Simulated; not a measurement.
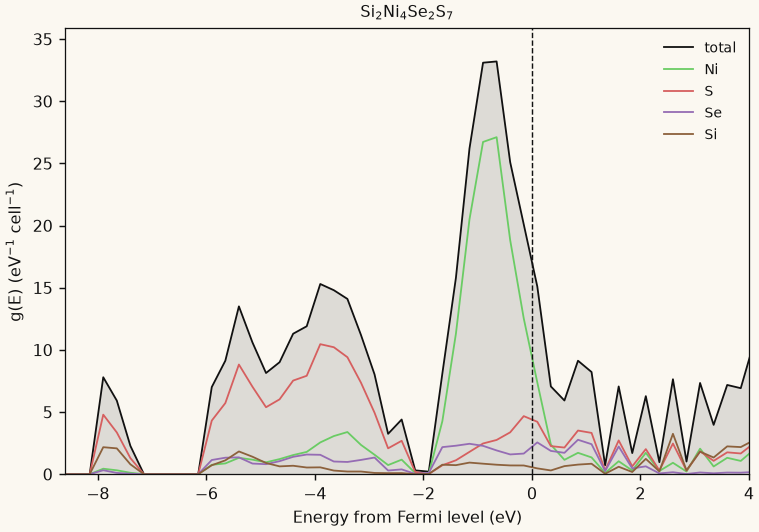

Density of states. Energies are counted from the Fermi level. The partial curves are projected on Löwdin-orthogonalised atomic shells.

Structure: Si2Ni4Se2S7 (defect cell), 15 atoms in the cell, cell charge +1 e.

DFT with PBE, PAW plane waves, no spin polarisation, 3×3×3 k mesh, 420 eV cutoff.

**What is the density of states at the Fermi level?**

It is a metal. The density of states at the Fermi level isn't well fixed here: it changes fast, and within 0.3 eV it runs from 8.7 to 23 per eV and cell.

**What carries the states at the Fermi level?**

By projected weight, the states within 0.3 eV of the Fermi level are Ni (60 %), S (25 %) and Se (10 %).

The run has no spin polarisation, so a magnetic state may lie lower. The atoms aren't at rest in this cell (largest force 4.0 eV/Å), so the relaxed material can differ. The cell carries a charge of +1 e on a uniform background.

The run behind this (15 atoms in its input) needed 75 s (wall time) on 2 threads (processor not recorded). The program was a development build.
